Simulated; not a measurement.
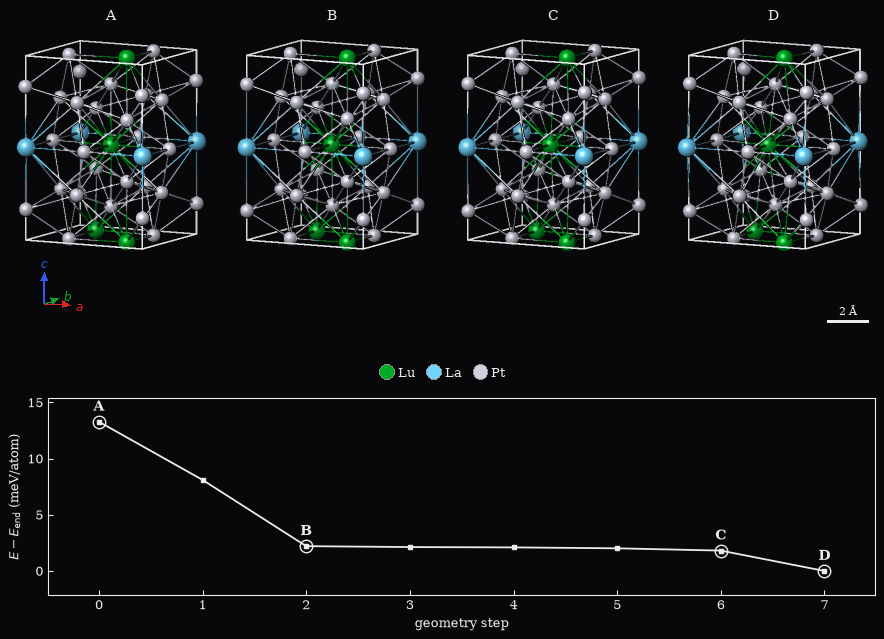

Frames of a relaxation of crystalline LaLu3Pt20 (a generated structure, set up in P1), marked on the history of the run. The picture is a ball-and-stick view of the cell of the calculation (origin shifted), seen slightly off an axis.

All numbers below come from DFT PBEsol, scalar-relativistic, plane waves, PAW.

Input file:
```yaml
crystal:
  lattice:
    - [5.2821660752, 0.0, 4.4011614375]
    - [-5.2821660752, 0.0, 4.4011614375]
    - [0.0, -9.1489800164, 0.0]
  atoms:
    - { symbol: Lu, position: [0.7516764205, 0.2502319074, 0.5048601505] }
    - { symbol: Lu, position: [0.2506539474, 0.7509017671, 0.5027437112] }
    - { symbol: La, position: [0.5026768413, 0.4997258454, 1.0020562461] }
    - { symbol: Lu, position: [0.0005152017, -0.0028010677, 0.999352441] }
    - { symbol: Pt, position: [0.2528422413, 0.7482062317, 0.1652828877] }
    - { symbol: Pt, position: [0.7534282138, 0.2492940972, 0.1665812309] }
    - { symbol: Pt, position: [0.9989604117, -0.0011574, 0.6659395503] }
    - { symbol: Pt, position: [0.5021799688, 0.4989907698, 0.6653739984] }
    - { symbol: Pt, position: [0.4951211564, 0.501916617, 0.3320359486] }
    - { symbol: Pt, position: [-0.0037121964, 0.0035616767, 0.3295493932] }
    - { symbol: Pt, position: [0.2518576633, 0.7499762161, 0.8320972296] }
    - { symbol: Pt, position: [0.7552625731, 0.2481822808, 0.839403882] }
    - { symbol: Pt, position: [0.7534628477, 0.7539725225, 0.4978045027] }
    - { symbol: Pt, position: [0.2470984442, 0.2499801569, 0.5004089708] }
    - { symbol: Pt, position: [0.5014896243, -0.0033179898, 1.0012254266] }
    - { symbol: Pt, position: [1.1988e-06, 0.5008779611, 1.001955618] }
    - { symbol: Pt, position: [0.621597286, 0.8737661271, 0.2491403973] }
    - { symbol: Pt, position: [0.1194386984, 0.3754585941, 0.247098598] }
    - { symbol: Pt, position: [0.3750844073, 0.122323104, 0.7489099873] }
    - { symbol: Pt, position: [0.8788893764, 0.6256414098, 0.7509309663] }
    - { symbol: Pt, position: [0.8768089331, 0.6359589894, 0.2512204164] }
    - { symbol: Pt, position: [0.3762251356, 0.1253969032, 0.2510632561] }
    - { symbol: Pt, position: [0.6257287636, 0.8772378554, 0.7516554999] }
    - { symbol: Pt, position: [0.1229923327, 0.3753963813, 0.7499504147] }
basis:
  ecutwfc: 420
kpoints:
  mp_grid: { grid: [4, 4, 4] }
hamiltonian:
  xc: pbesol
scf:
  occupations: { method: gaussian, width: 0.05 }
output:
  forces: true
  stress: true
  eigenvalues: true
  write_density: true
  write_potential: true
  elf: true
  volumetric_format: npy
relax:
  adjacent_minimum: "off"
  f_tol: 0.03
  max_steps: 45
  cell: { stress_tol: 0.2 }
```

Run as
```bash
dft run input.yaml --threads 8 --pin off --max-ram 14336MiB --backend cpu --events-out ev --progress --plain --runs-dir out
```

### What happens along the run?

The run was cut off at its time limit before the relaxation converged, so the last structure is only a point on the way. The atom that moves furthest relative to the cell is Lu4 (0.32 Å along [−1 −1 0]). By element the largest moves are Lu 0.32 Å, Pt 0.14 Å, La 0.10 Å. Cell: a = b 6.875 → 6.872 Å (−0.1 %), c 9.149 → 9.170 Å (+0.2 %), γ 100.4° → 100.1°. Volume +0.2 %. Near-neighbour distances that change, for instance: Lu4–Pt19 3.438 → 3.779 Å, Lu4–Pt18 3.435 → 3.761 Å, Lu4–Pt22 3.454 → 3.761 Å, Lu2–Pt18 3.480 → 3.206 Å. Over 7 geometry steps the energy falls by 13.3 meV per atom. Largest force component: 0.94 eV/Å at the start, 0.098 eV/Å at the end. Pressure: 0.34 GPa at the start and −0.20 GPa at the end. Cost: 25 min on 8 threads of Arm Neoverse V1 (shared host), peak memory 6.2 GiB. From step 0 to 2: Pt5 moves most (0.11 Å), energy −11.1 meV per atom. From step 2 to 6: Lu4 moves most (0.12 Å), energy −0.4 meV per atom. From step 6 to 7: Lu2 moves most (0.20 Å), volume +0.2 %, energy −1.8 meV per atom.

| step | E − E(0), meV/atom | largest force component, eV/Å | pressure, GPa | volume, Å³/atom |
| --- | --- | --- | --- | --- |
| 0 | 0.00 | 0.9351 | 0.34 | 17.724 |
| 1 | -5.18 | 0.8158 | 0.33 | 17.723 |
| 2 | -11.08 | 0.0451 | -0.03 | 17.732 |
| 3 | -11.16 | 0.0229 | 0.03 | 17.726 |
| 4 | -11.18 | 0.0185 | -0.01 | 17.729 |
| 5 | -11.27 | 0.0341 | -0.01 | 17.729 |
| 6 | -11.47 | 0.0548 | -0.03 | 17.732 |
| 7 | -13.28 | 0.0980 | -0.20 | 17.763 |
